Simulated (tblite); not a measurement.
# C5H11ClSi2: the cost of one run

Computed with tblite 0.8.0 and PySCF 2.14.0, with density-fitted response routines of our own, on a single molecule in the gas phase. Atoms count from 0, in the outputs and in this text.

## Step 1: The starting structure

19 atoms, charge 0, multiplicity 1; geometry from: force field or distance geometry start.

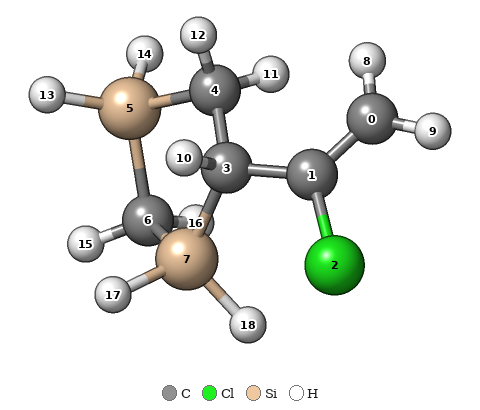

The starting geometry (carbon grey, chlorine green, silicon light orange, hydrogen white), atoms numbered.

## Step 2: Optimising the geometry with GFN2-xTB

What the job is given:

```
{"job": {"kind": "relax", "xc": "GFN2-xTB", "basis": "xTB"}, "charge": 0, "multiplicity": 1}
C      2.784900    -0.280100    -0.138900
C      1.691100    -0.980600    -0.409600
Cl     1.858500    -2.363100    -1.507700
C      0.343600    -0.735900     0.146800
C      0.308200     0.464700     1.032000
Si    -1.423300     1.130400     1.049200
C     -1.945800     0.821000    -0.726900
Si    -1.020700    -0.742300    -1.041900
H      2.834900     0.575800     0.515800
H      3.723600    -0.567600    -0.614000
H      0.142200    -1.612700     0.863200
H      0.953500     1.282600     0.659700
H      0.604300     0.251800     2.077000
H     -2.284700     0.451500     2.007400
H     -1.343200     2.575700     1.321800
H     -3.045900     0.710000    -0.674700
H     -1.589700     1.662500    -1.348500
H     -1.980000    -1.857300    -0.768300
H     -0.621600    -0.777400    -2.449900
```

Started as:

```bash
OMP_NUM_THREADS=1 python probes_run.py task.json out
```

This one command runs all jobs of the session in turn.

Q: Estimate the wall time and peak memory of this first job on 1 thread of Arm Neoverse N1, shared host.

About 1.9 s, with a peak of 0.18 GiB.
